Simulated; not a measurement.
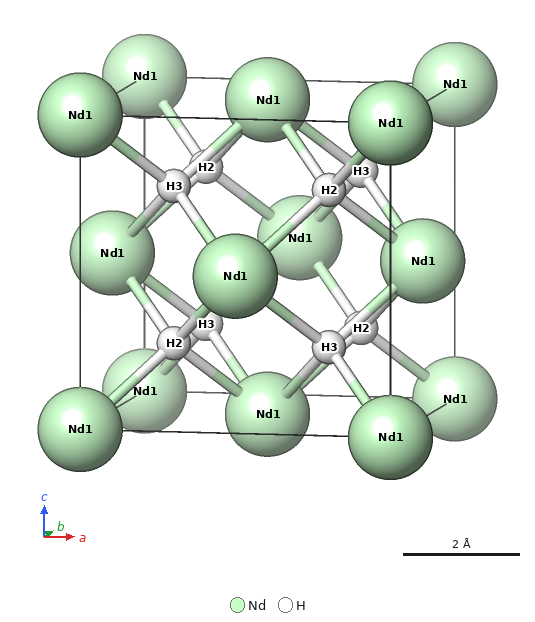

The structure as given in the input (ball-and-stick view of the cell 4 times as large as that of the calculation, set on its symmetry axes, seen slightly off an axis; atoms are numbered from 1 in the order of the input). An atom can appear more than once, as a periodic image. Near neighbours in the periodic cell (some may lie outside the picture): Nd has 8 H at 2.39 Å; H has 4 Nd at 2.39 Å.

Single-point calculation, with input and output: NdH2

The run: single-point calculation of NdH2 (Fm-3m, 3 atoms in the cell). Method and program: DFT, PBE, plane waves, PAW, no spin polarisation.

The structure was built on a prototype by a generator; it need not be a known phase. Figures and captions count atoms from 1; the log counts them from 0 in places.

## The input
```yaml
crystal:
  lattice:
    - [0.0, 2.7547417898, 2.7547417898]
    - [2.7547417898, 0.0, 2.7547417898]
    - [2.7547417898, 2.7547417898, 0.0]
  atoms:
    - { symbol: Nd, position: [0.0, 0.0, 0.0] }
    - { symbol: H, position: [0.25, 0.25, 0.25] }
    - { symbol: H, position: [0.75, 0.75, 0.75] }
basis:
  ecutwfc: 420
  ecutrho_ratio: 4
kpoints:
  mp_grid: { grid: [8, 8, 8] }
hamiltonian:
  xc: pbe
scf:
  occupations: { method: gaussian, width: 0.05 }
output:
  forces: true
  stress: true
  write_density: true
  write_potential: true
  elf: true
  volumetric_format: npy
```

Run on 4 threads of Intel Xeon (Sapphire Rapids), 32 GiB of memory available, shared host.

Launch command:
```bash
dft run input.yaml --threads 4 --pin off --max-ram 7168MiB --backend cpu --events-out ev --progress --plain --runs-dir out
```

## The program's output
```
band count auto-derived: 17 (N_el = 16.0; filled up to band 8; 12 by the electrons, moments and atoms)
Engine: dft, x86_64-unknown-linux-gnu
Pseudopotentials: kind: paw
Pseudopotential: Nd, paw, valence charge 14, recommended cutoff 420 eV (normal), Nd.paw
Pseudopotential: H, paw, valence charge 1, recommended cutoff 420 eV (normal), H.paw
Functional definition: PBE
  parameter kappa = 0.804
  parameter beta = 0.06672455060314922
  exchange = pbe_x(kappa = kappa, mu = beta*pi^2/3)
  correlation = pbe_c(beta = beta)
Crystal: 3 atoms, lattice volume = 41.809 Å³
Basis set: ecut = 420 eV, 869 PW (Γ), exchange–correlation on 54×54×54 points (8 copies of the dense FFT grid, shifted against one another)
Bands: 17, of which v1, the nominal top of the filled ones, is band 8 counted from 1 (7 counted from 0)
Symmetry: 48 space group operations
Space group: Fm-3m (ITA 225), of the structure as read, at distance tolerance 3.5e-5 Å
k-points: 29 of 512
Non-local potential: Nd, projectors of the file, l = 0: 3, l = 1: 2, l = 2: 2, l = 3: 3
Non-local potential: H, projectors of the file, l = 0: 2, l = 1: 1
PAW form: soft (Blöchl's): semilocal exchange-correlation on the pseudo side does not see the compensation charge
PAW one-centre angular grid: Nd, 590 points (default); XC on 64 Gauss nodes
PAW one-centre angular grid: H, 110 points (default); XC on 64 Gauss nodes
Initial density: superposition of atomic densities (neutral atoms: chi_scale 0, normalization atom), corrected by the library's trained network
Initial wavefunctions: pseudopotential atomic-orbital guess
Functional: x = pbe(κ = 0.804, μ = 0.2195149727645171), c = pbe(β = 0.06672455060314922)
SCF iter   1: F=—  HF=-7362.480381 eV  |F-HF|=—  |Δ(HF+E_count)|=         —  Δρ=1.33e-2  dr2=4.20e-2  ethr=1.77e-3  ⟨swp⟩=5.8  Hψ=2247  notcnv=0
preconditioner: auto → Kerker (q_TF=auto, 2.325 Å⁻¹)  [metal: Δε(μ)=0.002 eV  Ē_g=10.893 eV  σ=0.050 eV  W_gap=0.02  n_scr=14 (ndim 8)  ℏωp=21.5 eV  f_vac=0.000  D(μ)=41.15/eV (n_scr^D=1686)]
SCF iter   2: F=—  HF=-7362.493394 eV  |F-HF|=—  |Δ(HF+E_count)|=   1.30e-2  Δρ=9.14e-3  dr2=1.64e-2  ethr=2.63e-4  ⟨swp⟩=2.0  Hψ=814  notcnv=0
SCF iter   3: F=—  HF=-7362.508713 eV  |F-HF|=—  |Δ(HF+E_count)|=   1.53e-2  Δρ=2.79e-3  dr2=2.04e-3  ethr=1.03e-4  ⟨swp⟩=2.0  Hψ=594  notcnv=0
SCF iter   4: F=—  HF=-7362.508431 eV  |F-HF|=—  |Δ(HF+E_count)|=   2.82e-4  Δρ=4.97e-4  dr2=3.61e-5  ethr=1.27e-5  ⟨swp⟩=2.2  Hψ=618  notcnv=0
SCF iter   5: F=—  HF=-7362.508426 eV  |F-HF|=—  |Δ(HF+E_count)|=   4.49e-6  Δρ=9.43e-5  dr2=3.84e-6  ethr=2.26e-7  ⟨swp⟩=2.4  Hψ=708  notcnv=0
SCF iter   6: F=—  HF=-7362.508427 eV  |F-HF|=—  |Δ(HF+E_count)|=   8.17e-7  Δρ=3.80e-5  dr2=8.81e-7  ethr=2.40e-8  ⟨swp⟩=2.4  Hψ=603  notcnv=0
SCF iter   7: F=-7362.508427 eV  HF=-7362.508427 eV  |F-HF|=1.30e-8  |Δ(HF+E_count)|=   1.37e-8  Δρ=9.24e-6  dr2=4.31e-8  ethr=6.25e-10  ⟨swp⟩=8.0  Hψ=2656  notcnv=0
SCF 1 converged in 7 iterations: F = -7362.508427 eV  dr2 = 4.31e-8
  greatest PAW one-centre occupation: 0.984 electrons in one spin orbital (limit 2), on the Nd atom at site 0 (counted from 0), in its partial waves of l = 0
SCF converged after 7 iterations
Free energy (F): -7362.508427 eV
Harris-Foulkes:  -7362.508427 eV  (|F-HF|=1.30e-8)
Internal energy: -7362.452944 eV  (E = F + TS)
E sigma→0 (E₀):  -7362.480685 eV
Entropy (-TS):   -0.055483 eV (-18.494 meV/atom)
Fermi energy:    9.737994 eV
--- Per-component energies (eV) ---
  E_band       = -43.811983
  E_kinetic    = 389.389331
  E_local      = -821.893182  (includes V_loc(G=0)·N_el)
  E_nonlocal   = 44.867028
  E_hartree    = 316.641713
  E_xc         = -244.139993
  E_vxc        = -267.720679  (∫ρ·V_xc dr)
  E_paw        = -5799.459277  (= ΣΔE_a)
  E_vpaw       = -21.729462  (= ΣTr[D̂ρ^β])
  E_aug_tail   = -0.002437  (compensation charges beyond the density's cutoff)
  E_ewald      = -1247.856128
  E_smearing   = -0.055483  (= −TS)
  E_closure    = -0.000000  (closes the sum)
  Σ components = -7362.508427   (vs F -7362.508427, Δ=0.00e0)
--- Forces (eV/Å), atoms counted from 1 ---
  atom   1  Nd    -0.00000000     0.00000000     0.00000000
  atom   2  H      0.00000000     0.00000000     0.00000000
  atom   3  H      0.00000000    -0.00000000     0.00000000
  max |Σ_I F_I| component: 1.17e-19 eV/Å
--- Stress (GPa, compression-positive) ---
       -4.245371      -0.000000       0.000000
        0.000000      -4.245371      -0.000000
        0.000000      -0.000000      -4.245371
  P = ⅓ Tr σ = -4.2454 GPa (-42.454 kbar)
--- Band table (eV; the first three rows and the last of 29) ---
  k-point 0: bands = ["-27.2958", "-8.2077", "-8.2077", "-8.2077", "3.2023", "7.5869", "9.8119", "9.8119", "9.8119", "9.9323", "9.9323", "9.9323", "11.2648", "11.2648", "11.2648", "11.3678", "13.7028"]
  k-point 1: bands = ["-27.2859", "-8.3288", "-8.2211", "-8.2211", "3.5258", "7.2208", "9.7911", "9.8252", "9.8252", "9.8779", "9.8779", "9.9334", "10.4929", "11.4715", "11.4715", "12.9071", "13.5475"]
  k-point 2: bands = ["-27.2619", "-8.6058", "-8.2533", "-8.2533", "4.2483", "6.6931", "9.7479", "9.7836", "9.7836", "9.8787", "9.8787", "9.9359", "10.2085", "11.6692", "11.6692", "13.6459", "13.6459"]
  k-point 28: bands = ["-27.2052", "-8.7119", "-8.7119", "-8.4596", "6.1363", "6.1363", "9.4065", "9.6269", "9.7351", "9.7351", "9.9820", "10.0310", "10.0310", "10.0686", "12.5705", "15.3910", "16.3096"]
```

## File rho_z.tsv
```
# z_ang	rho[e/angstrom^3]
# format = dft-planar-average/11
# lattice	0.000000000	2.754741790	2.754741790
# lattice	2.754741790	0.000000000	2.754741790
# lattice	2.754741790	2.754741790	0.000000000
# sites	3
# site	60	0.000000000	0.000000000	0.000000000
# site	1	1.377370895	1.377370895	1.377370895
# site	1	4.132112685	4.132112685	4.132112685
0.000000	7.380639e-1
0.144289	7.296117e-1
0.288577	7.036157e-1
0.432866	6.573621e-1
0.577155	5.877963e-1
0.721443	4.991013e-1
0.865732	4.043630e-1
1.010020	3.160734e-1
1.154309	2.416152e-1
1.298598	1.850657e-1
1.442886	1.460536e-1
1.587175	1.209288e-1
1.731464	1.062212e-1
1.875752	9.947716e-2
2.020041	9.947716e-2
2.164330	1.062212e-1
2.308618	1.209288e-1
2.452907	1.460536e-1
2.597195	1.850657e-1
2.741484	2.416152e-1
2.885773	3.160734e-1
3.030061	4.043630e-1
3.174350	4.991013e-1
3.318639	5.877963e-1
3.462927	6.573621e-1
3.607216	7.036157e-1
3.751505	7.296117e-1
```

## File v_z.tsv
```
# z_ang	v_es[eV]	v_tot[eV]
# format = dft-planar-average/11
# xc	pbe
# density_cutoff_ev	1680
# datasets	Nd=:simpson_from_first_knot:soft	H=:simpson_from_first_knot:soft
# lattice	0.000000000	2.754741790	2.754741790
# lattice	2.754741790	0.000000000	2.754741790
# lattice	2.754741790	2.754741790	0.000000000
# sites	3
# site	60	0.000000000	0.000000000	0.000000000
# site	1	1.377370895	1.377370895	1.377370895
# site	1	4.132112685	4.132112685	4.132112685
0.000000	1.602336e-1	-1.198972e1
0.144289	2.784989e-1	-1.182986e1
0.288577	6.250596e-1	-1.132924e1
0.432866	1.198282e0	-1.051043e1
0.577155	1.821580e0	-9.554278e0
0.721443	2.561317e0	-8.358500e0
0.865732	3.614580e0	-6.768480e0
1.010020	5.079545e0	-4.689045e0
1.154309	6.847851e0	-2.288875e0
1.298598	8.520449e0	-2.897315e-2
1.442886	9.874896e0	1.874279e0
1.587175	1.073576e1	3.056129e0
1.731464	1.123901e1	3.652018e0
1.875752	1.149186e1	3.995582e0
2.020041	1.149186e1	3.995582e0
2.164330	1.123901e1	3.652018e0
2.308618	1.073576e1	3.056129e0
2.452907	9.874896e0	1.874279e0
2.597195	8.520449e0	-2.897315e-2
2.741484	6.847851e0	-2.288875e0
2.885773	5.079545e0	-4.689045e0
3.030061	3.614580e0	-6.768480e0
3.174350	2.561317e0	-8.358500e0
3.318639	1.821580e0	-9.554278e0
3.462927	1.198282e0	-1.051043e1
3.607216	6.250596e-1	-1.132924e1
3.751505	2.784989e-1	-1.182986e1
```

## Summary

```tsv
quantity	value
outcome	converged
space group (tolerance 0.01 Å)	Fm-3m (225)
electrons treated	16
free energy	−7362.5084 eV
Fermi energy	9.738 eV
pressure	−4.25 GPa
largest force (length of the vector)	under 0.001 eV/Å
peak memory	0.38 GiB
```

## Notes

Settings chosen away from the usual ones: magnetization = null, kpoints.mp_grid.grid = [8, 8, 8]. These settings are looser than, or depart from, a standard set-up, so the numbers are not reference values for this system. The f shell of Nd is treated without spin polarisation, U or localised f states, so volume, moduli and energies can differ much from those of the real material.

The run behind this (3 atoms in its input) took 0.46 s (wall time) on 4 threads of Intel Xeon Platinum 8488C (Sapphire Rapids). The machine was shared, so the time is rough. The program was a development build.
